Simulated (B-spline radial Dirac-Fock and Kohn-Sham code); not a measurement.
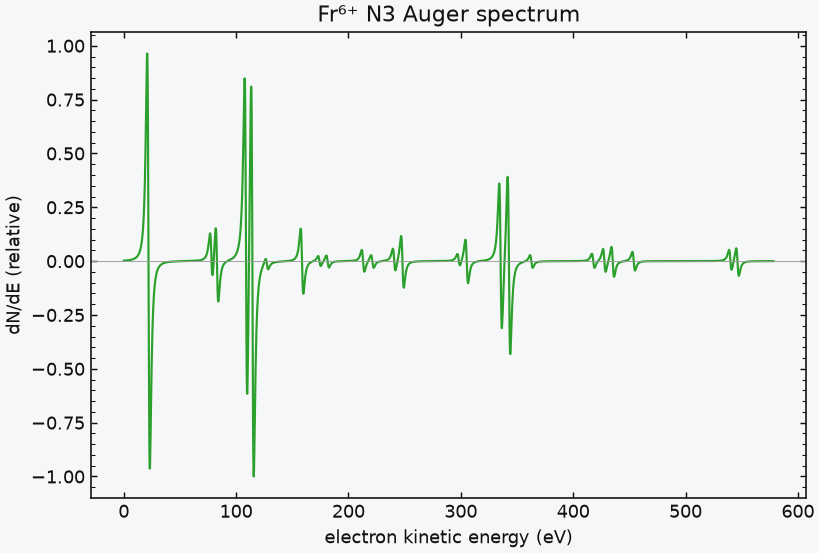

Auger and Coster–Kronig groups that fill an N3 (4p3/2) hole, broadened by 4.0 eV full width and differentiated. Kinetic energies count from the vacuum level; very weak lines are left out. The figure is for the ion Fr⁶⁺ in the configuration [Xe] 4f14 5d10 6s2 6p1. Level of theory: independent-particle Coulomb rates on relativistic LDA orbitals, configuration-average energies from Dirac–Fock; calculated with a radial B-spline solver. Widths ruled by Coster–Kronig decay come out up to twice the measured ones in this model.

Question: Which group is strongest?

Answer: N3-N5O3 at 22.01 eV, 20 % of the non-radiative width.

Question: How wide is the N3 level from this decay?

Answer: The non-radiative width is 6.86 eV.
